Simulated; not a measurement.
# Hf (model cell, started as body-centred cubic), mode at q = (0, 0.25, 0.25) of 54.1i cm⁻¹, pattern of space group no. 11: energy from the parent against largest atomic shift, fitted and tested on a withheld row

System: Hf (model cell, started as body-centred cubic), mode at q = (0, 0.25, 0.25) of 54.1i cm⁻¹, pattern of space group no. 11, 4 Hf in the cell. Cell as run: a = 3.022, b = 4.934, c = 5.786 Å, angles 90.0, 100.0, 90.0°, 4 atoms. From the study “What Hf (model cell, started as body-centred cubic) distorts into”.

Method: DFT PBEsol, scalar-relativistic, plane waves, PAW; PAW set soft_1. Settings shared by all rows: cutoff 420 eV, Methfessel-Paxton occupations, smearing width 0.2 eV. Each path keeps the symmetry of its pattern, so a lower phase may lie along a pattern not tried. Spin-orbit coupling is left out, which can matter for the heavy elements here. The starting cell was built on a prototype and not taken from a measurement, so the phase need not exist.

Results; the value marked ? is withheld:

| largest atomic shift (Å) | energy from the parent (meV/atom) |
| --- | --- |
| 0 | 0.0 |
| 0.04 | -1.6 |
| 0.08 | -5.8 |
| 0.14 | ? |
| 0.22 | -25.6 |
| 0.32 | -5.5 |
| 0.45 | 95.5 |

**Question.** Choose a law, fit it, and give the withheld energy from the parent (largest atomic shift = 0.14 Å).

**Law.** Measured from the parent, where it is zero, the energy is expanded in even powers of the amplitude, as for a mode whose two signs are alike. In symbols, E = c2 u² + c4 u⁴ + c6 u⁶, with energy from the parent in meV/atom.

**Fit.** Least squares on 5 rows gives c2 = -1060.34, c4 = 12138.1 and c6 = -22581.9.

| largest atomic shift (Å) | computed | fit | computed − fit |
| --- | --- | --- | --- |
| 0.04 | -1.6 | -1.67 | 0.07 |
| 0.08 | -5.8 | -6.29 | 0.49 |
| 0.22 | -25.6 | -25.45 | -0.15 |
| 0.32 | -5.5 | -5.55 | 0.05 |
| 0.45 | 95.5 | 95.50 | 0.00 |

The quadratic term is negative, so the parent is unstable along this mode; the fit's minimum lies at u = 0.226 Å, 25.5 meV/atom down.

**Prediction.** At largest atomic shift = 0.14 Å the law predicts -16.29 meV/atom. The computed value is -15.5 meV/atom, 0.79 above the prediction. The row lies between fitted rows, so this is an interpolation. The miss is 3.4 times the rms residual of the fit, 0.23.

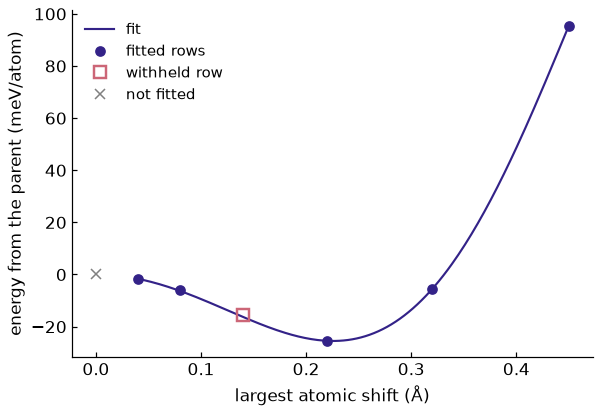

The rows, the fitted law and the withheld row.

Wall times in the study that this comes from, which may hold more runs than are used here (PBEsol, Hf, cutoff 420 eV), all on 8 threads of Arm Neoverse V1, shared host:

| run | atoms | k-mesh | q-mesh | runs | wall time |
| --- | --- | --- | --- | --- | --- |
| SCF | 1 | 8×8×8 | – | 1 | 0.48 s |
| cell relaxation | 1 | 16×16×16 | – | 2 | 2.7 to 3.5 s each |
| DFPT phonons | 1 | 16×16×16 | 4×4×4 | 1 | 1.8 min |
| SCF | 2 | 14×14×8 | – | 8 | 3 to 3.5 s each |
| cell relaxation | 2 | 14×14×8 | – | 1 | 32 s |
| cell relaxation | 2 | 15×15×8 | – | 1 | 6.1 s |
| DFPT phonons | 2 | 15×15×8 | – | 1 | 21 s |
| SCF | 4 | 14×8×8 | – | 7 | 13 to 21 s each |

[Hosts, paths, dates, database ids (printed as entryN), source tags and the programs' standing remarks are cut or masked in the printed files.]
